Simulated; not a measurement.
# Mg2S3O2: from a guess to a relaxed structure, part 3 of 3

Aim: relax a trial structure of Mg2S3O2 and see where it ends.

DFT PBE, scalar-relativistic, plane waves, PAW. Earlier steps stand in the parts before.

**7. Full relaxation**

The end of the coarse run is made exact in the group found at a tolerance of 0.06 Å and reduced to its primitive cell.

Contents of input.yaml:

```yaml
crystal:
  lattice:
    - [-2.4389492234, 2.4389492234, 6.1832681956]
    - [2.4389492234, -2.4389492234, 6.1832681956]
    - [2.4389492234, 2.4389492234, -6.1832681956]
  atoms:
    - { symbol: Mg, position: [0.5, 0.0, 0.5] }
    - { symbol: Mg, position: [0.0, 0.5, 0.5] }
    - { symbol: S, position: [0.6083935886, 0.6083935886, 0.0], spin: 0.11 }
    - { symbol: S, position: [0.3916064114, 0.3916064114, 0.0], spin: 0.11 }
    - { symbol: S, position: [0.0, 0.0, 0.0] }
    - { symbol: O, position: [0.2681399629, 0.2681399629, 0.0], spin: 0.36 }
    - { symbol: O, position: [0.7318600371, 0.7318600371, 0.0], spin: 0.36 }
basis:
  ecutwfc: 420
kpoints:
  mp_grid: { grid: [12, 12, 12] }
hamiltonian:
  xc: pbe
scf:
  occupations: { method: gaussian, width: 0.1 }
output:
  forces: true
  stress: true
  eigenvalues: true
  populations: true
  write_density: true
  write_potential: true
  elf: true
  volumetric_format: npy
magnetization:
  spin_polarized: true
relax:
  adjacent_minimum: "off"
  f_tol: 0.01
  max_steps: 80
  cell: { stress_tol: 0.05 }
```

Started as:

```console
dft run input.yaml --threads 1 --pin off --max-ram 2560MiB --backend cpu --events-out ev --progress --plain --runs-dir out
```

What it wrote:

```text
Warning: RAYON_NUM_THREADS=1 ignored (pool sized by the plan → 1); use --threads N
Engine: dft, x86_64-unknown-linux-gnu
Pseudopotentials: kind: paw
Pseudopotential: Mg, paw, valence charge 10, recommended cutoff 420 eV (normal), Mg.paw
Pseudopotential: S, paw, valence charge 6, recommended cutoff 420 eV (normal), S.paw
Pseudopotential: O, paw, valence charge 6, recommended cutoff 420 eV (normal), O.paw
Functional definition: PBE
  parameter kappa = 0.804
  parameter beta = 0.06672455060314922
  exchange = pbe_x(kappa = kappa, mu = beta*pi^2/3)
  correlation = pbe_c(beta = beta)
Crystal: 7 atoms, lattice volume = 147.124 Å³
Basis set: ecut = 420 eV, 2905 PW (Γ), exchange–correlation on 96×96×96 points (8 copies of the dense FFT grid, shifted against one another)
Bands: 33, of which v1, the nominal top of the filled ones, is band 25 counted from 1 (24 counted from 0)
Symmetry: 16 space group operations
Space group: I4/mmm (ITA 139), of the structure as read, at distance tolerance 5.3e-5 Å
Magnetic group: BNS 139.531 (UNI 1191), of the structure as read, at distance tolerance 5.3e-5 Å
k-points: 163 of 1728
Non-local potential: Mg, projectors of the file, l = 0: 3, l = 1: 2, l = 2: 1
Non-local potential: S, projectors of the file, l = 0: 2, l = 1: 2, l = 2: 2
Non-local potential: O, projectors of the file, l = 0: 2, l = 1: 2, l = 2: 1
PAW form: soft (Blöchl's): semilocal exchange-correlation on the pseudo side does not see the compensation charge
PAW one-centre angular grid: Mg, 110 points (default); XC on 64 Gauss nodes
PAW one-centre angular grid: S, 110 points (default); XC on 64 Gauss nodes
PAW one-centre angular grid: O, 110 points (default); XC on 64 Gauss nodes
Initial density: superposition of atomic densities (chi_scale 0.1, normalization cell, long waves kept (reshape's long-wave potential 0.80 eV rms))
Starting moments: Σ|m| = 0.94 μB on 4 of 7 sites
Initial wavefunctions: pseudopotential atomic-orbital guess
Functional: x = pbe(κ = 0.804, μ = 0.2195149727645171), c = pbe(β = 0.06672455060314922)
SCF iter   1: F=—  HF=-7695.253250 eV  |F-HF|=—  |Δ(HF+E_count)|=         —  Δρ=6.03e-2 (↑5.33e-2 ↓6.03e-2)  dr2=4.25e1  dr2_m=8.37e-2  M=1.226 μB ∫|m|=1.267 μB  β_m=0.30  ethr=3.10e-3  ⟨swp⟩=7.6  Hψ=56627  notcnv=0
preconditioner: auto → Kerker (q_TF=auto, 2.279 Å⁻¹)  [metal: Δε(μ)=0.000 eV  Ē_g=8.804 eV  σ=0.100 eV  W_gap=0.00  n_scr=32 (ndim 8)  ℏωp=16.8 eV  f_vac=0.073  D(μ)=6.20/eV (n_scr^D=44)]
spin=Collinear: Kerker preconditioning applied to the charge; magnetization (m = ρ↑ − ρ↓) channel mixes plain (no charge-response kernel on spin).
SCF iter   2: F=—  HF=-7690.823491 eV  |F-HF|=—  |Δ(HF+E_count)|=    4.43e0  Δρ=2.59e-2 (↑2.59e-2 ↓2.25e-2)  dr2=8.56e0  dr2_m=1.19e-1  M=1.663 μB ∫|m|=1.701 μB  β_m=1.00  ethr=3.10e-3  ⟨swp⟩=3.0  Hψ=22527  notcnv=0  defer=589
SCF iter   3: F=—  HF=-7689.806957 eV  |F-HF|=—  |Δ(HF+E_count)|=    1.02e0  Δρ=1.70e-2 (↑1.70e-2 ↓1.47e-2)  dr2=4.61e0  dr2_m=2.89e-2  M=1.982 μB ∫|m|=2.071 μB  β_m=1.00  ethr=3.10e-3  ⟨swp⟩=3.3  Hψ=17754  notcnv=0  defer=638
SCF iter   4: F=—  HF=-7688.510863 eV  |F-HF|=—  |Δ(HF+E_count)|=    1.30e0  Δρ=8.46e-3 (↑8.46e-3 ↓8.23e-3)  dr2=8.40e-1  dr2_m=6.76e-3  M=1.978 μB ∫|m|=2.096 μB  β_m=0.30  ethr=3.10e-3  ⟨swp⟩=4.4  Hψ=22266  notcnv=0  defer=645
SCF iter   5: F=—  HF=-7688.306146 eV  |F-HF|=—  |Δ(HF+E_count)|=   2.05e-1  Δρ=4.88e-3 (↑4.88e-3 ↓4.19e-3)  dr2=2.98e-1  dr2_m=6.72e-3  M=1.977 μB ∫|m|=2.096 μB  β_m=0.30  ethr=1.68e-3  ⟨swp⟩=2.2  Hψ=15442  notcnv=0  defer=657
SCF iter   6: F=—  HF=-7688.251889 eV  |F-HF|=—  |Δ(HF+E_count)|=   5.43e-2  Δρ=4.38e-3 (↑4.38e-3 ↓3.83e-3)  dr2=6.17e-2  dr2_m=8.85e-3  M=1.966 μB ∫|m|=2.084 μB  β_m=0.30  ethr=5.95e-4  ⟨swp⟩=3.0  Hψ=15928  notcnv=0  defer=657
SCF iter   7: F=—  HF=-7688.295905 eV  |F-HF|=—  |Δ(HF+E_count)|=   4.40e-2  Δρ=3.84e-3 (↑2.01e-3 ↓3.84e-3)  dr2=1.92e-2  dr2_m=8.65e-3  M=1.941 μB ∫|m|=2.059 μB  β_m=0.30  ethr=1.23e-4  ⟨swp⟩=2.0  Hψ=21919  notcnv=0  defer=665
SCF iter   8: F=—  HF=-7688.300110 eV  |F-HF|=—  |Δ(HF+E_count)|=   4.21e-3  Δρ=2.26e-3 (↑1.56e-3 ↓2.26e-3)  dr2=4.90e-3  dr2_m=3.61e-3  M=1.953 μB ∫|m|=2.072 μB  β_m=0.30  ethr=3.85e-5  ⟨swp⟩=2.4  Hψ=17851  notcnv=0  defer=665
SCF iter   9: F=—  HF=-7688.307325 eV  |F-HF|=—  |Δ(HF+E_count)|=   7.21e-3  Δρ=1.42e-3 (↑1.42e-3 ↓9.47e-4)  dr2=1.63e-3  dr2_m=1.67e-3  M=1.958 μB ∫|m|=2.078 μB  β_m=0.30  ethr=9.79e-6  ⟨swp⟩=2.0  Hψ=19975  notcnv=0  defer=665
SCF iter  10: F=—  HF=-7688.309457 eV  |F-HF|=—  |Δ(HF+E_count)|=   2.13e-3  Δρ=1.01e-3 (↑9.45e-4 ↓1.01e-3)  dr2=2.29e-4  dr2_m=1.21e-3  M=1.957 μB ∫|m|=2.078 μB  β_m=0.30  ethr=3.26e-6  ⟨swp⟩=2.5  Hψ=16362  notcnv=0  defer=665
Mixer restart at iter 10: flushing history
spin-set hold released at iteration 10 (site moments contracting): the magnetisation degrees of freedom join the quasi-Newton model from the next iteration; the mixer history was flushed
SCF iter  11: F=—  HF=-7688.310036 eV  |F-HF|=—  |Δ(HF+E_count)|=   5.79e-4  Δρ=7.77e-4 (↑7.10e-4 ↓7.77e-4)  dr2=1.24e-4  dr2_m=7.07e-4  M=1.958 μB ∫|m|=2.079 μB  β_m=0.65  ethr=4.58e-7  ⟨swp⟩=2.2  Hψ=16866  notcnv=0  defer=665
SCF iter  12: F=—  HF=-7688.310986 eV  |F-HF|=—  |Δ(HF+E_count)|=   9.51e-4  Δρ=8.59e-5 (↑8.59e-5 ↓8.32e-5)  dr2=1.16e-5  dr2_m=7.18e-6  M=1.960 μB ∫|m|=2.083 μB  β_m=0.75  ethr=2.48e-7  ⟨swp⟩=2.8  Hψ=18991  notcnv=0  defer=665
SCF iter  13: F=—  HF=-7688.311092 eV  |F-HF|=—  |Δ(HF+E_count)|=   1.05e-4  Δρ=2.33e-5 (↑2.02e-5 ↓2.33e-5)  dr2=5.94e-6  dr2_m=1.61e-7  M=1.960 μB ∫|m|=2.083 μB  β_m=0.87  ethr=2.31e-8  ⟨swp⟩=2.0  Hψ=15989  notcnv=0  defer=665
SCF iter  14: F=—  HF=-7688.311096 eV  |F-HF|=—  |Δ(HF+E_count)|=   4.21e-6  Δρ=3.06e-5 (↑1.52e-5 ↓3.06e-5)  dr2=2.25e-6  dr2_m=1.54e-7  M=1.960 μB ∫|m|=2.083 μB  β_m=0.77  ethr=1.19e-8  ⟨swp⟩=2.0  Hψ=14785  notcnv=0  defer=665
SCF iter  15: F=—  HF=-7688.311096 eV  |F-HF|=—  |Δ(HF+E_count)|=   5.48e-8  Δρ=5.23e-6 (↑5.23e-6 ↓4.66e-6)  dr2=4.93e-7  dr2_m=2.19e-9  M=1.960 μB ∫|m|=2.083 μB  β_m=0.88  ethr=4.49e-9  ⟨swp⟩=2.0  Hψ=15646  notcnv=0  defer=665
iter 16 did not close the SCF: its close was put off until two iterations running show no level that it waits for move by more than its bar (scf_convergence_deferred on its scf_iter line)
SCF iter  16: F=-7688.311096 eV  HF=-7688.311096 eV  |F-HF|=4.04e-8  |Δ(HF+E_count)|=   2.72e-8  Δρ=1.96e-6 (↑1.96e-6 ↓1.85e-6)  dr2=7.75e-8  dr2_m=2.84e-10  M=1.960 μB ∫|m|=2.083 μB  β_m=0.94  ethr=2.00e-10  ⟨swp⟩=15.6  Hψ=83616  notcnv=0
iter 17 did not close the SCF: its close was put off until two iterations running show no level that it waits for move by more than its bar (scf_convergence_deferred on its scf_iter line)
SCF iter  17: F=-7688.311096 eV  HF=-7688.311096 eV  |F-HF|=3.85e-9  |Δ(HF+E_count)|=   1.47e-8  Δρ=1.03e-6 (↑7.03e-7 ↓1.03e-6)  dr2=1.18e-8  dr2_m=1.39e-10  M=1.960 μB ∫|m|=2.083 μB  β_m=0.97  ethr=1.55e-10  ⟨swp⟩=6.1  Hψ=59211  notcnv=0
SCF iter  18: F=-7688.311096 eV  HF=-7688.311096 eV  |F-HF|=1.42e-9  |Δ(HF+E_count)|=   7.63e-9  Δρ=2.76e-7 (↑2.29e-7 ↓2.76e-7)  dr2=7.72e-10  dr2_m=1.05e-11  M=1.960 μB ∫|m|=2.083 μB  ethr=2.36e-11  ⟨swp⟩=5.8  Hψ=55681  notcnv=0
SCF 1 converged in 18 iterations: F = -7688.311096 eV  dr2 = 7.72e-10
relax step   1: F+E_penalty+E_count = -7688.31109618 eV  Δ(F+E_penalty+E_count) = +0.000e0 eV  max|allowed force component| = 2.336e-1 eV/Å  Δτ_max = 0.0000 Å  P = +0.586 GPa  Ω = 147.124 Å³  (18 SCF iters, dr2 threshold 1.00e-7 eV, accepted)
[... from here on, the SCF cycles and remarks between the steps are left out ...]
relax step   2: F+E_penalty+E_count = -7688.31817412 eV  Δ(F+E_penalty+E_count) = -7.078e-3 eV  max|allowed force component| = 9.118e-2 eV/Å  Δτ_max = 0.0823 Å  P = +0.264 GPa  Ω = 151.549 Å³  energy of the carried Pulay correction = -4.663e-3 eV  (9 SCF iters, dr2 threshold 7.00e-7 eV, accepted)
relax step   3: F+E_penalty+E_count = -7688.31856817 eV  Δ(F+E_penalty+E_count) = -3.940e-4 eV  max|allowed force component| = 4.838e-2 eV/Å  Δτ_max = 0.0044 Å  P = +0.080 GPa  Ω = 152.107 Å³  energy of the carried Pulay correction = -5.240e-3 eV  (5 SCF iters, dr2 threshold 7.00e-7 eV, accepted)
relax step   4: F+E_penalty+E_count = -7688.31837994 eV  Δ(F+E_penalty+E_count) = +1.882e-4 eV  max|allowed force component| = 1.626e-2 eV/Å  Δτ_max = 0.0025 Å  P = +0.015 GPa  Ω = 152.376 Å³  energy of the carried Pulay correction = -5.519e-3 eV  (6 SCF iters, dr2 threshold 1.46e-7 eV, accepted)
relax step   5: F+E_penalty+E_count = -7688.31835647 eV  Δ(F+E_penalty+E_count) = +2.347e-5 eV  max|allowed force component| = 7.020e-4 eV/Å  Δτ_max = 0.0005 Å  P = +0.001 GPa  Ω = 152.405 Å³  energy of the carried Pulay correction = -5.549e-3 eV  (5 SCF iters, dr2 threshold 1.65e-8 eV, accepted)
relax step   6: F+E_penalty+E_count = -7688.32459010 eV  Δ(F+E_penalty+E_count) = -6.234e-3 eV  max|allowed force component| = 1.577e-3 eV/Å  Δτ_max = 0.0000 Å  P = +0.071 GPa  Ω = 152.405 Å³  stress off target by 7.28e-2 GPa  SCF on the basis re-selected at this cell (its energy is not comparable with the rows above)  (7 SCF iters)
relax step   7: F+E_penalty+E_count = -7688.32415513 eV  Δ(F+E_penalty+E_count) = +4.350e-4 eV  max|allowed force component| = 1.964e-3 eV/Å  Δτ_max = 0.0073 Å  P = +0.000 GPa  Ω = 153.018 Å³  energy of the carried Pulay correction = -5.796e-4 eV  (7 SCF iters, dr2 threshold 1.33e-8 eV, accepted)
relax step   8: F+E_penalty+E_count = -7688.32474041 eV  Δ(F+E_penalty+E_count) = -5.853e-4 eV  max|allowed force component| = 1.912e-3 eV/Å  Δτ_max = 0.0000 Å  P = +0.003 GPa  Ω = 153.018 Å³  stress off target by 1.03e-2 GPa  SCF on the basis re-selected at this cell (its energy is not comparable with the rows above)  (5 SCF iters)
basis re-selected at this cell: Δ(F+E_penalty+E_count) = -5.853e-4 eV, ΔP = +0.003 GPa vs the last step (what re-selecting the basis moved, of the pressure what is left beyond the Pulay correction that the steps carried, after the strain that the cell walked since its last selection, with what the two solves' SCF thresholds leave and, on support functions, any second-order correction that the steps lacked; it is no measure of the basis error at this ecutwfc). This SCF's stress stands 1.03e-2 GPa from its target on what of the cell is left free (relax.cell.stress_tol is 5.00e-2 GPa) and its largest allowed force component is 1.91e-3 eV/Å (relax.f_tol is 1.00e-2 eV/Å): within both
SCF converged after 5 iterations
Magnetization: 1.9861 μB (25.9931 up, 24.0069 down)
Absolute magnetization: 2.1150 μB (∫|ρ↑−ρ↓|, with the PAW one-centre terms)
Spin contamination: 0.0071 ħ² per cell (⟨S²⟩ above its minimum at these occupations)
Per-site moments (μB) at R_I (Å): [(0.00455311782662021, 1.0116322390251478), (0.004553117826620318, 1.0116322390251478), (0.10329900741452785, 0.6308117662509467), (0.10329900741452772, 0.6308117662509467), (0.055046493370231424, 1.0116322390251478), (0.3416880944070877, 0.6308117662509467), (0.3416880944070877, 0.6308117662509467)]
Free energy (F): -7688.324740 eV
Harris-Foulkes:  -7688.324740 eV  (|F-HF|=2.31e-10)
Internal energy: -7688.322627 eV  (E = F + TS)
E sigma→0 (E₀):  -7688.323684 eV
Entropy (-TS):   -0.002113 eV (-0.302 meV/atom)
Fermi energy:    3.152518 eV
--- Per-component energies (eV) ---
  E_band       = -896.753414
  E_kinetic    = 822.787704
  E_local      = -5277.091747  (includes V_loc(G=0)·N_el)
  E_nonlocal   = 372.020203
  E_hartree    = 1926.037087
  E_xc         = -495.420451
  E_vxc        = -523.249109  (∫ρ·V_xc dr)
  E_paw        = -2701.874729  (= ΣΔE_a)
  E_vpaw       = -143.299376  (= ΣTr[D̂ρ^β])
  E_aug_tail   = 0.004719  (compensation charges beyond the density's cutoff)
  E_ewald      = -2334.785413
  E_smearing   = -0.002113  (= −TS)
  E_closure    = -0.000000  (closes the sum)
  Σ components = -7688.324740   (vs F -7688.324740, Δ=0.00e0)
--- Forces (eV/Å), atoms counted from 1 ---
  atom   1  Mg     0.00000000     0.00000000     0.00000000
  atom   2  Mg     0.00000000     0.00000000     0.00000000
  atom   3  S     -0.00000000    -0.00000000     0.00062970
  atom   4  S     -0.00000000     0.00000000    -0.00062970
  atom   5  S     -0.00000000     0.00000000     0.00000000
  atom   6  O      0.00000000     0.00000000     0.00191236
  atom   7  O      0.00000000     0.00000000    -0.00191236
  max |Σ_I F_I| component: 1.56e-17 eV/Å
--- Stress (GPa, compression-positive) ---
       -0.000525       0.000000       0.000000
        0.000000      -0.000525      -0.000000
       -0.000000       0.000000       0.010271
  P = ⅓ Tr σ = 0.0031 GPa (0.031 kbar)
--- Band table (eV; the first three rows and the last of 326) ---
  k-point 0 ↑: bands = ["-72.8857", "-72.8852", "-39.6952", "-39.6941", "-39.6356", "-39.6356", "-39.5907", "-39.5907", "-17.7924", "-17.6898", "-9.9245", "-8.6418", "-7.9134", "-3.1801", "-2.2773", "-2.2773", "-1.9204", "-1.9204", "-1.4992", "0.0008", "0.0008", "1.4556", "2.1620", "2.1620", "2.7697", "2.7697", "4.6132", "4.6297", "6.2179", "7.7514", "7.9643", "8.7479", "10.6702"]
[... 3 lines left out ...]
--- Relaxed structure (6 steps of the walk, 6 accepted, 2 SCFs on fresh bases) ---
  F+E_penalty+E_count = -7688.32474041 eV   max|allowed force component| = 1.912e-3 eV/Å   (the final SCF, on the basis selected at the relaxed cell)
  cell:  # Å, volume = 153.0184 Å³
    - [-2.4524417915761156, 2.4524417915761156, 6.360424588123315]
    - [2.4524417915761156, -2.4524417915761156, 6.360424588123315]
    - [2.4524417915761156, 2.4524417915761156, -6.360424588123315]
  atoms:
    - { symbol: Mg, position: [0.5, -6.29361568348102e-19, 0.5] }
    - { symbol: Mg, position: [-6.293615683481023e-19, 0.5, 0.5] }
    - { symbol: S, position: [0.6042696172160495, 0.6042696172160495, 4.2146177033450456e-34] }
    - { symbol: S, position: [0.39573038278395045, 0.39573038278395045, 2.90908828245781e-34] }
    - { symbol: S, position: [-6.293615683481022e-19, -6.293615683481021e-19, 4.4473210242604254e-34] }
    - { symbol: O, position: [0.27551508706985933, 0.27551508706985933, -1.2068850788305692e-33] }
    - { symbol: O, position: [0.7244849129301406, 0.7244849129301406, -4.068353298483483e-34] }
--- Löwdin populations: 7 sites ---
  site symbol       q [e]    m [muB]
     0     Mg      8.5383    -0.0101
     1     Mg      8.5383    -0.0101
     2      S      5.8783     0.4672
     3      S      5.8783     0.4672
     4      S      7.2592     0.0755
     5      O      6.5713     0.4849
     6      O      6.5713     0.4849
  spilling = 0.015301 (of n_electrons = 50.000000)
```

Run time: 18 min. Hardware: 1 thread of Intel Xeon Platinum 8259CL at 2.50GHz (Skylake/Cascade Lake), shared host; peak memory 1.3 GiB.

Relaxation path:

| step | E - E(step 1) (eV/cell) | largest force component (eV/Å) | pressure (GPa) | volume (Å³) |
| --- | --- | --- | --- | --- |
| 1 | 0.0000 | 0.2336 | 0.59 | 147.12 |
| 2 | -0.0071 | 0.0912 | 0.26 | 151.55 |
| 3 | -0.0075 | 0.0484 | 0.08 | 152.11 |
| 4 | -0.0073 | 0.0163 | 0.01 | 152.38 |
| 5 | -0.0073 | 0.0007 | 0.00 | 152.41 |
| 6 | -0.0135 | 0.0016 | 0.07 | 152.41 |
| 7 | -0.0131 | 0.0020 | 0.00 | 153.02 |
| 8 | -0.0136 | 0.0019 | 0.00 | 153.02 |

Step 1 is the start. Steps 6, 8 each repeat the geometry before them on a plane-wave basis chosen anew, so the energy can jump there without any move.

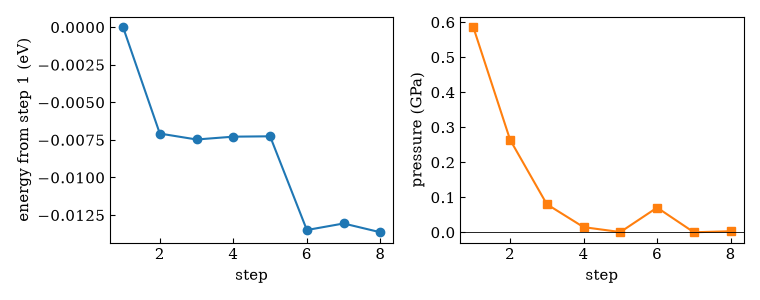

Energy and pressure along the relaxation.

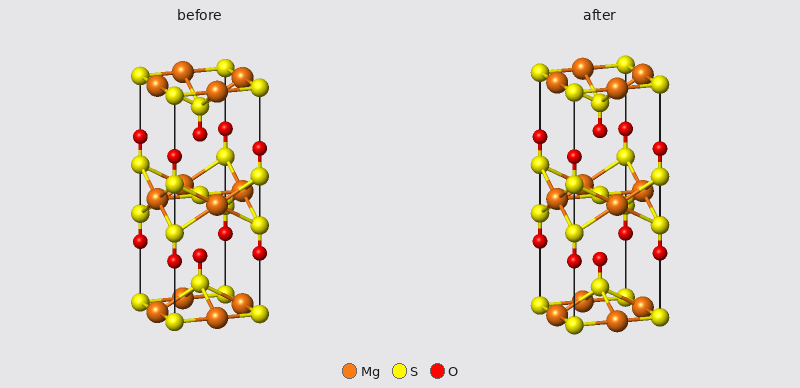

Before and after, at one scale.

Lengths and angles in the start's conventional setting:

|  | before | after | change |
| --- | --- | --- | --- |
| a (Å) | 4.878 | 4.905 | +0.6 % |
| b (Å) | 4.878 | 4.905 | +0.6 % |
| c (Å) | 12.367 | 12.721 | +2.9 % |
| volume (Å³/atom) | 21.02 | 21.86 | +4.0 % |
| shortest distance (Å) | 1.527 | 1.529 | +0.2 % |
| space group (0.01 Å) | I4/mmm | I4/mmm | same |

The run keeps the 16 symmetry operations of the start, so it could not have lowered the symmetry.

Site by site:

```csv
atom,moment in the atom's sphere (μB),Löwdin electrons
Mg1,0.00,8.54
Mg2,0.00,8.54
S3,0.10,5.88
S4,0.10,5.88
S5,0.06,7.26
O6,0.34,6.57
O7,0.34,6.57
```

The Löwdin counts miss 0.76 of the 50 electrons, which the atomic orbitals do not span, so they are no charges.

Axes a, b and c in the maps are those of this run's conventional cell (a, b, c = 4.905, 4.905, 12.721 Å).

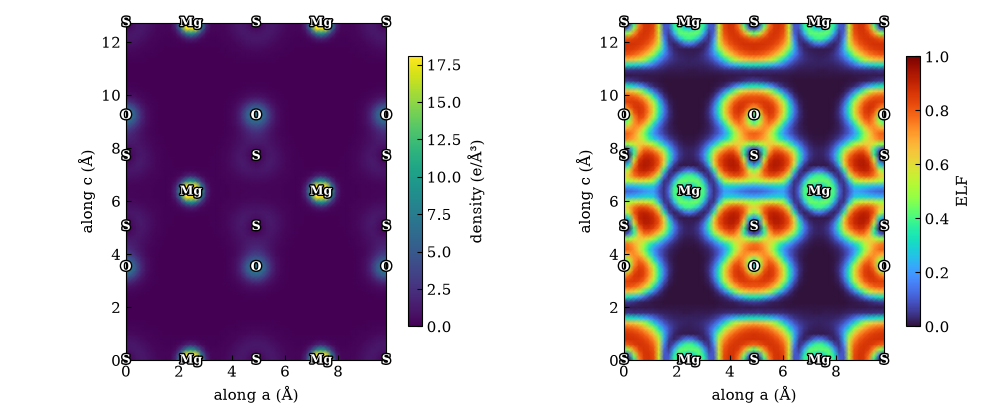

Density (left) and ELF (right) in a lattice plane of the grid's cell (edges 4.90 and 12.72 Å, at 0.000 of the third edge), which holds Mg and S and O. Only atoms in the plane are labelled; the density scale stops at 18.04 e/Å³. Both are smooth fields of the valence electrons: close to the nuclei they are not physical.

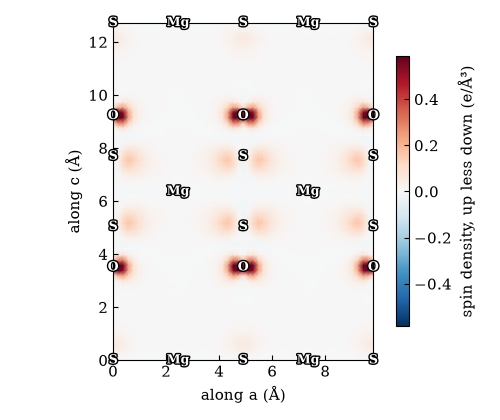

Spin density in a lattice plane of the grid's cell (edges 4.90 and 12.72 Å, at 0.000 of the third edge), which holds Mg and S and O.

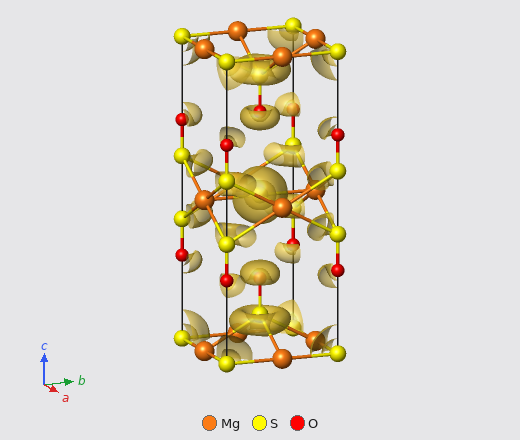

Surface of ELF = 0.81, drawn in one cell.

The highest ELF values outside the cores: 0.93 in the shell around S, 0.8 Å from S; 0.87 beside O, off the lines to its neighbours, 0.6 Å from O; 0.79 in the shell around O, 0.7 Å from O.

**8. Results**

This closing draws on all 3 parts. Changes of volume or cell count from the first structure of part 1.

| quantity | value |
| --- | --- |
| symmetry at the end (tolerance 0.02 Å) | space group I4/mmm (No. 139) |
| conventional cell | a = 4.905 Å, b = 4.905 Å, c = 12.721 Å, α = 90.00°, β = 90.00°, γ = 90.00° |
| volume | 21.86 Å³/atom |
| energy over the elements (uncorrected; H, N, O, F and Cl as molecules) | -0.66 eV/atom |
| gap on the mesh | 0.15 eV |
| total moment | 1.99 μB/cell |

What this shows: The space group I4/mmm (No. 139) is kept, and the volume per atom grows by 22.3 % from the first guess. A negative formation energy is needed for stability but isn't enough; other structures and compounds were not set against it here. No finished test with a distortion of lower symmetry is shown, so the end may be a saddle point. Where forces pass 15 eV/Å atoms stand far too close, the PAW spheres overlap strongly and those numbers are rough. Other magnetic orders were not searched.
